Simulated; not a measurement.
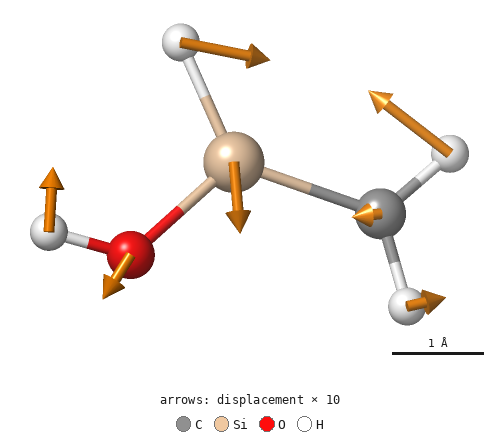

A relaxation of CH$_{4}$OSi. The starting structure is drawn; orange arrows show the displacements, 10 times their true length. The two geometries are superimposed by the best rigid fit.

The picture is a ball-and-stick view, seen at a tilt.

Level of theory: RKS PBE0-D4/def2-TZVP. Set-up: force threshold 0.005 eV/Å; at most 200 steps.

**Which element moves most?**

Hydrogen: up to 0.11 Å, against 0.08 Å for silicon.

**What happened in the run?**

The energy falls by 0.102 eV in 7 geometry steps. The largest force component goes from 1.8 to 0.0016 eV/Å. The largest move after the best rigid fit is that of an H atom, 0.11 Å. By element the largest moves are H 0.11 Å, Si 0.08 Å, O 0.06 Å, C 0.04 Å. Near-neighbour distances that change, for instance: C–Si 1.746 → 1.686 Å, H–Si 1.454 → 1.478 Å, C–H 1.074 → 1.084 Å, O–Si 1.626 → 1.633 Å. Among the angles between lasting bonds that change: C–Si–H 130.7° → 124.3°, Si–O–H 123.6° → 117.7°, C–Si–O 120.4° → 124.1°.

The PBE0-D4/def2-TZVP relaxation behind this (7 atoms in its input) took 18 s on 2 threads (processor not recorded). The program was a development build.
